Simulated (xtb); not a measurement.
## Run report: CH$_{4}$SSi, geometry relaxation (part 1 of 4)

The run: geometry relaxation of CH$_{4}$SSi, SMILES C[Si]S. Method and program: GFN2-xTB (xtb 6.7.1).

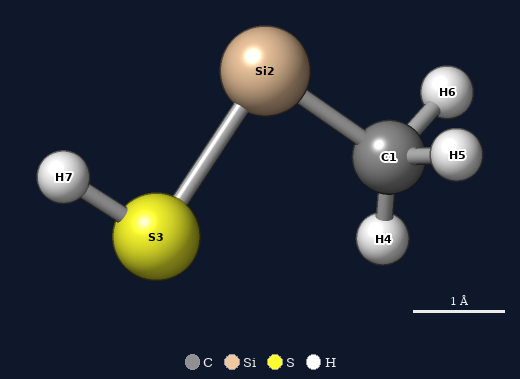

Fig. 1: The starting structure (ball-and-stick view, seen at a tilt; atoms are numbered from 1 in the order of the input). Bond lengths as drawn: C–H 1.04 to 1.17 Å, C–Si 1.78 Å, H–S 1.31 Å and S–Si 2.24 Å.

## Input (geom.xyz)
```
7

C     -0.76386     0.52284    -0.27132
Si     0.45613     0.31917     1.00352
S      1.36112    -1.43904    -0.04040
H     -1.19032    -0.25258    -0.82343
H     -0.41056     1.41312    -0.86642
H     -1.63884     1.12892     0.20873
H      2.28630    -1.61866     0.86600
```

## File .CHRG
```
0
```

## File .UHF
```
0
```

Machine: 1 thread of Intel Xeon @ 2.70GHz, 189 GiB of memory available, shared host.

Launch command:
```bash
xtb geom.xyz --gfn 2 --opt normal -P 1 | tee run.log
```

## Output
```
* xtb version 6.7.1
   ID    Z sym.   atoms
    1    6 C      1
    2   14 Si     2
    3   16 S      3
    4    1 H      4-7

           -------------------------------------------------
          |                Calculation Setup                |
           -------------------------------------------------

          program call               : xtb geom.xyz --gfn 2 --opt normal -P 1
          coordinate file            : geom.xyz
          omp threads                :                     1

           -------------------------------------------------
          |                 G F N 2 - x T B                 |
           -------------------------------------------------

      * Hamiltonian:
        H0-scaling (s, p, d)           1.850000    2.230000    2.230000
        zeta-weighting                 0.500000
      * Dispersion:
        s8                             2.700000
        a1                             0.520000
        a2                             5.000000
        s9                             5.000000
      * Repulsion:
        kExp                           1.500000    1.000000
        rExp                           1.000000
      * Coulomb:
        alpha                          2.000000
        third order                    shell-resolved
        anisotropic                    true
        a3                             3.000000
        a5                             4.000000
        cn-shift                       1.200000
        cn-exp                         4.000000
        max-rad                        5.000000

          ...................................................
          :                      SETUP                      :
          :.................................................:
          :  # basis functions                  28          :
          :  # atomic orbitals                  26          :
          :  # shells                           12          :
          :  # electrons                        18          :
          :  max. iterations                   250          :
          :  Hamiltonian                  GFN2-xTB          :
          :  restarted?                      false          :
          :  GBSA solvation                  false          :
          :  PC potential                    false          :
          :  electronic temp.          300.0000000     K    :
          :  accuracy                    1.0000000          :
          :  -> integral cutoff          0.2500000E+02      :
          :  -> integral neglect         0.1000000E-07      :
          :  -> SCF convergence          0.1000000E-05 Eh   :
          :  -> wf. convergence          0.1000000E-03 e    :
          :  Broyden damping             0.4000000          :
          :  net charge                          0          :
          :  unpaired electrons                  0          :
          ...................................................

 iter      E             dE          RMSdq      gap      omega  full diag
   1     -9.1707930 -0.917079E+01  0.855E+00    2.39       0.0  T
   2     -9.1891113 -0.183183E-01  0.503E+00    2.36       1.0  T
   3     -9.1906439 -0.153256E-02  0.228E+00    2.44       1.0  T
   4     -9.1907292 -0.853794E-04  0.642E-01    2.51       1.0  T
   5     -9.1907036  0.256247E-04  0.227E-01    2.57       1.0  T
   6     -9.1907802 -0.765657E-04  0.160E-01    2.53       1.0  T
   7     -9.1907819 -0.169879E-05  0.130E-01    2.53       1.0  T
   8     -9.1908289 -0.469963E-04  0.381E-02    2.55       1.0  T
   9     -9.1908317 -0.279276E-05  0.808E-03    2.55       4.7  T
  10     -9.1908318 -0.151124E-06  0.466E-03    2.55       8.1  T
  11     -9.1908318 -0.153981E-07  0.237E-03    2.55      15.9  T
  12     -9.1908318 -0.214930E-08  0.843E-04    2.55      44.9  T
  13     -9.1908318 -0.107712E-08  0.361E-04    2.55     104.8  T

   *** convergence criteria satisfied after 13 iterations ***

         #    Occupation            Energy/Eh            Energy/eV
      -------------------------------------------------------------
         1        2.0000           -0.7102518             -19.3269
       ...           ...                  ...                  ...
         3        2.0000           -0.5458034             -14.8521
         4        2.0000           -0.4882526             -13.2860
         5        2.0000           -0.4717834             -12.8379
         6        2.0000           -0.4611165             -12.5476
         7        2.0000           -0.3959720             -10.7749
         8        2.0000           -0.3643505              -9.9145
         9        2.0000           -0.3505341              -9.5385 (HOMO)
        10                         -0.2568466              -6.9892 (LUMO)
        11                         -0.2015560              -5.4846
        12                         -0.1466286              -3.9900
        13                         -0.1163579              -3.1663
        14                         -0.0607561              -1.6533
       ...                                ...                  ...
        26                          0.6818736              18.5547
      -------------------------------------------------------------
                  HL-Gap            0.0936875 Eh            2.5494 eV
             Fermi-level           -0.3036904 Eh           -8.2638 eV

 SCC (total)                   0 d,  0 h,  0 min,  0.006 sec
 SCC setup                      ...        0 min,  0.000 sec (  1.302%)
 Dispersion                     ...        0 min,  0.000 sec (  0.499%)
 classical contributions        ...        0 min,  0.000 sec (  0.193%)
 integral evaluation            ...        0 min,  0.001 sec ( 11.652%)
 iterations                     ...        0 min,  0.004 sec ( 62.174%)
 molecular gradient             ...        0 min,  0.001 sec ( 22.637%)
 printout                       ...        0 min,  0.000 sec (  1.396%)

         :::::::::::::::::::::::::::::::::::::::::::::::::::::
         ::                     SUMMARY                     ::
         :::::::::::::::::::::::::::::::::::::::::::::::::::::
         :: total energy              -9.100590546855 Eh    ::
         :: gradient norm              0.138361310653 Eh/a0 ::
         :: HOMO-LUMO gap              2.549365473515 eV    ::
         ::.................................................::
         :: SCC energy                -9.190831637839 Eh    ::
         :: -> isotropic ES            0.014498291530 Eh    ::
         :: -> anisotropic ES         -0.002420960156 Eh    ::
         :: -> anisotropic XC         -0.001982391101 Eh    ::
         :: -> dispersion             -0.003804695179 Eh    ::
         :: repulsion energy           0.090241090985 Eh    ::
         :: add. restraining           0.000000000000 Eh    ::
         :: total charge               0.000000000000 e     ::
         :::::::::::::::::::::::::::::::::::::::::::::::::::::

      -----------------------------------------------------------
     |                   =====================                   |
     |                        A N C O P T                        |
     |                   =====================                   |
     |               Approximate Normal Coordinate               |
     |                Rational Function Optimizer                |
      -----------------------------------------------------------
      -----------------------------------------------------------
     |                   =====================                   |
     |                        A N C O P T                        |
     |                   =====================                   |
     |               Approximate Normal Coordinate               |
     |                Rational Function Optimizer                |
      -----------------------------------------------------------

          ...................................................
          :                      SETUP                      :
          :.................................................:
          :   optimization level            normal          :
          :   max. optcycles                   200          :
          :   ANC micro-cycles                  20          :
          :   degrees of freedom                15          :
          :.................................................:
          :   RF solver                   davidson          :
          :   write xtbopt.log                true          :
          :   linear?                        false          :
          :   energy convergence         0.5000000E-05 Eh   :
          :   grad. convergence          0.1000000E-02 Eh/α :
          :   maxmium RF displ.          1.0000000          :
          :   Hlow (freq-cutoff)         0.1000000E-01      :
          :   Hmax (freq-cutoff)         5.0000000          :
          :   S6 in model hess.         20.0000000          :
          ...................................................

generating ANC from exact Hessian ...
Using Lindh-Hessian (1995)
 Shifting diagonal of input Hessian by    8.9565290334844092E-003
 Lowest  eigenvalues of input Hessian
    0.000000    0.000000    0.000000    0.000000    0.000000    0.000000
    0.010000    0.011069    0.011154    0.013407    0.055483    0.073800
    0.092674    0.108198    0.153101    0.170648    0.423835    0.783077
 Highest eigenvalues
    0.170648    0.423835    0.783077    0.909073    1.043740    1.331226

........................................................................
.............................. CYCLE    1 ..............................
........................................................................

 iter      E             dE          RMSdq      gap      omega  full diag
   1     -9.1908318 -0.919083E+01  0.135E-04    2.55       0.0  T
   2     -9.1908318 -0.353673E-10  0.760E-05    2.55     497.5  T
   3     -9.1908318 -0.177955E-10  0.246E-05    2.55    1535.4  T
     SCC iter.                  ...        0 min,  0.001 sec
     gradient                   ...        0 min,  0.001 sec
 * total energy  :    -9.1005905 Eh     change       -0.2387779E-09 Eh
   gradient norm :     0.1383572 Eh/α   predicted     0.0000000E+00 (-100.00%)
   displ. norm   :     0.3584918 α      lambda       -0.2923612E-01
   maximum displ.:     0.1694198 α      in ANC's #7, #2, #9, ...

........................................................................
.............................. CYCLE    2 ..............................
........................................................................

 iter      E             dE          RMSdq      gap      omega  full diag
   1     -9.1972090 -0.919721E+01  0.925E-01    2.45       0.0  T
   2     -9.1975612 -0.352185E-03  0.672E-01    2.48       1.0  T
   3     -9.1976019 -0.406998E-04  0.442E-01    2.46       1.0  T
   4     -9.1975859  0.159060E-04  0.226E-01    2.48       1.0  T
   5     -9.1976249 -0.389357E-04  0.120E-01    2.46       1.0  T
   6     -9.1976273 -0.246007E-05  0.330E-02    2.47       1.1  T
   7     -9.1976276 -0.208433E-06  0.138E-02    2.46       2.7  T
   8     -9.1976275  0.415334E-08  0.577E-03    2.46       6.5  T
   9     -9.1976276 -0.262604E-07  0.760E-04    2.46      49.8  T
  10     -9.1976276 -0.863523E-10  0.197E-04    2.46     192.0  T
     SCC iter.                  ...        0 min,  0.002 sec
     gradient                   ...        0 min,  0.001 sec
 * total energy  :    -9.1189039 Eh     change       -0.1831339E-01 Eh
   gradient norm :     0.0500893 Eh/α   predicted    -0.1649671E-01 (  -9.92%)
   displ. norm   :     0.1697330 α      lambda       -0.5144453E-02
   maximum displ.:     0.0855888 α      in ANC's #6, #2, #14, ...

........................................................................
.............................. CYCLE    3 ..............................
........................................................................

 iter      E             dE          RMSdq      gap      omega  full diag
   1     -9.2000407 -0.920004E+01  0.594E-01    2.42       0.0  T
   2     -9.2000863 -0.456251E-04  0.444E-01    2.41       1.0  T
   3     -9.2000933 -0.695902E-05  0.179E-01    2.41       1.0  T
   4     -9.2000957 -0.237629E-05  0.790E-02    2.41       1.0  T
   5     -9.2000961 -0.467857E-06  0.418E-02    2.42       1.0  T
   6     -9.2000979 -0.180553E-05  0.154E-02    2.41       2.5  T
   7     -9.2000980 -0.211961E-07  0.556E-03    2.41       6.8  T
   8     -9.2000980 -0.148897E-08  0.222E-03    2.41      17.0  T
   9     -9.2000980 -0.165762E-08  0.638E-04    2.41      59.2  T
  10     -9.2000980 -0.584297E-10  0.171E-04    2.41     220.4  T
     SCC iter.                  ...        0 min,  0.002 sec
     gradient                   ...        0 min,  0.001 sec
 * total energy  :    -9.1215731 Eh     change       -0.2669165E-02 Eh
   gradient norm :     0.0094207 Eh/α   predicted    -0.2646330E-02 (  -0.86%)
   displ. norm   :     0.1147785 α      lambda       -0.4726531E-03
   maximum displ.:     0.0932595 α      in ANC's #4, #7, #5, ...

........................................................................
.............................. CYCLE    4 ..............................
........................................................................

 iter      E             dE          RMSdq      gap      omega  full diag
   1     -9.1990054 -0.919901E+01  0.336E-01    2.40       0.0  T
   2     -9.1990102 -0.481631E-05  0.246E-01    2.39       1.0  T
   3     -9.1990121 -0.188733E-05  0.557E-02    2.40       1.0  T
   4     -9.1990130 -0.855024E-06  0.330E-02    2.39       1.1  T
   5     -9.1990129  0.855127E-07  0.150E-02    2.40       2.5  T
   6     -9.1990133 -0.368541E-06  0.445E-03    2.39       8.5  T
   7     -9.1990133 -0.193816E-08  0.117E-03    2.39      32.2  T
   8     -9.1990133 -0.175953E-09  0.329E-04    2.39     115.0  T
   9     -9.1990133 -0.144524E-10  0.182E-04    2.39     207.8  T
     SCC iter.                  ...        0 min,  0.001 sec
     gradient                   ...        0 min,  0.001 sec
 * total energy  :    -9.1217833 Eh     change       -0.2101729E-03 Eh
   gradient norm :     0.0047952 Eh/α   predicted    -0.2394411E-03 (  13.93%)
   displ. norm   :     0.0746040 α      lambda       -0.1502952E-03
   maximum displ.:     0.0463292 α      in ANC's #4, #2, #7, ...

........................................................................
.............................. CYCLE    5 ..............................
........................................................................
```

The xtb run behind this (7 atoms in its input) took 0.11 s (wall time) on one thread of Intel Xeon at 2.7 GHz. The machine was shared, so the time is rough.
